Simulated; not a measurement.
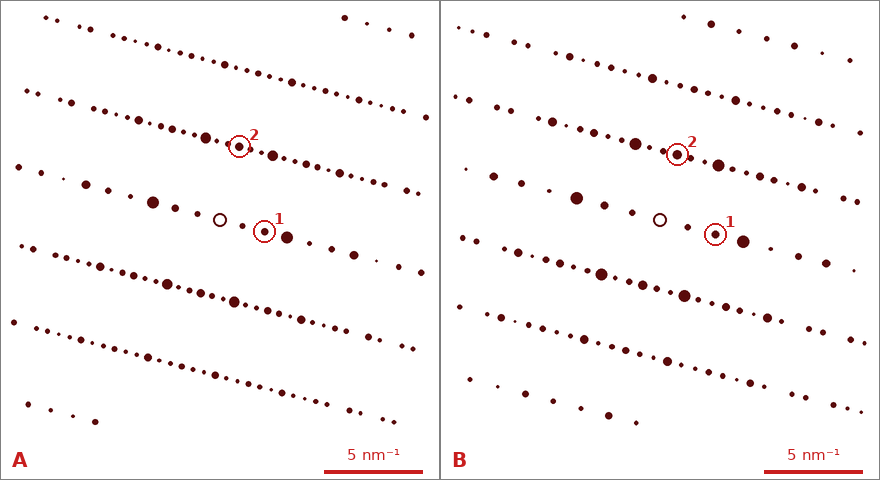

Kinematic electron diffraction patterns (300 kV, B = 0.5 Å², same scale) along [110] of the run's own cell, for the start and the end of one relaxation of AlCd2 with DFT PBE, scalar-relativistic, plane waves, PAW. k mesh 12×12×4. The start is a generated model structure, and the relaxation ends in the nearest stationary point of its symmetry, not necessarily the ground state. Spot 1 is 0 0 -4 and spot 2 is -1 1 0 in both.

Start structure:

```
Al Cd
1.0
     3.32889    0.00000    0.00000
    -1.66444    2.88290    0.00000
     0.00000    0.00000   13.58495
Al Cd
2 4
Direct
  0.33333 0.66667 0.25000
  0.66667 0.33333 0.75000
  0.33333 0.66667 0.58806
  0.66667 0.33333 0.08806
  0.33333 0.66667 0.91194
  0.66667 0.33333 0.41194
```

Q: Which pattern belongs to the start structure, and which to the relaxed one?

A: B is the start: its cell gives d(1) = 3.396 Å, d(2) = 2.883 Å and an angle of 90.0°. A is the relaxed structure, with d(1) = 4.208 Å (+23.9 %), d(2) = 2.570 Å (-10.9 %) and 90.0°.

Q: Name reflections whose intensity changes strongly on relaxation.

A: 2 -2 0 goes from 10 to 5.3 % of the strongest spot; 2 -2 3 goes from 27 to 15 % of the strongest spot; 1 -1 0 goes from 38 to 22 % of the strongest spot.

Q: Summarise the relaxation behind the change.

A: The volume changed by -1.5 % to 21.40 Å³ an atom; with the mean shift removed, the atoms moved by up to 0.02 Å relative to the cell; the space group stayed P6_3/mmc (No. 194); the free energy fell by 47 meV an atom. Relaxed cell: a = 2.968 Å, b = 2.968 Å, c = 16.833 Å, α = 90.00°, β = 90.00°, γ = 120.00°.

The PBE cell relaxation behind this (6 atoms in its input) needed 10 min of wall time on one thread of AMD EPYC 7R43 (Zen 3), with a peak memory of 0.62 GiB. The command was `dft run input.yaml --threads 1 --pin off --max-ram 2560MiB --backend cpu --events-out ev --progress --plain --runs-dir out`. The host was shared, so the time is rough. The program was a development build.
